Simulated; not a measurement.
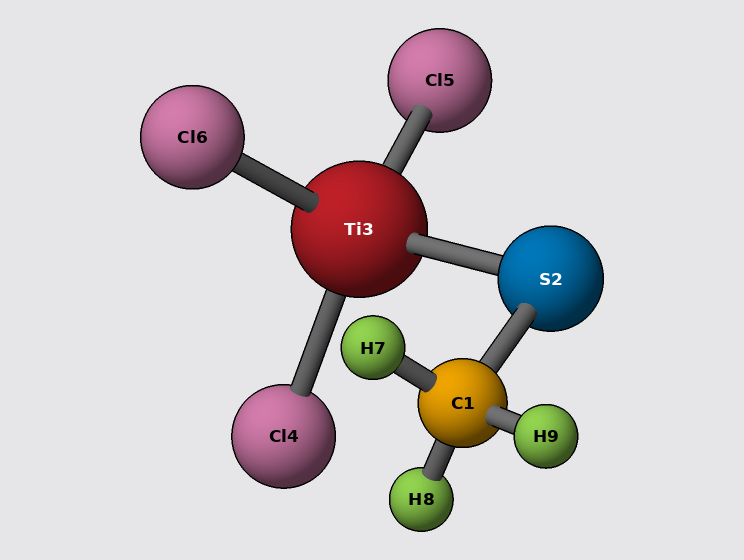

The questions are on Mulliken charges. The species is neutral and a spin singlet. The computed structure is the end point of a PBE-D4/def2-SVP optimisation. No frequency run is at hand to confirm it as a minimum. Properties computed with RKS PBE-D4/def2-SVP.

Give the Mulliken charges atom by atom.

| atom | value (e) |
| --- | --- |
| C1 | −0.15 |
| S2 | −0.12 |
| Ti3 | 0.44 |
| Cl4 | −0.16 |
| Cl5 | −0.14 |
| Cl6 | −0.16 |
| H7 | 0.10 |
| H8 | 0.10 |
| H9 | 0.09 |

Mulliken values depend strongly on the basis set and can even reverse the polarity of a bond.

A run of the calculation behind this (9 atoms in its input) took 7.5 s (wall time) on 8 threads of Arm Neoverse V2. The host was shared with other jobs. The program was a development build.
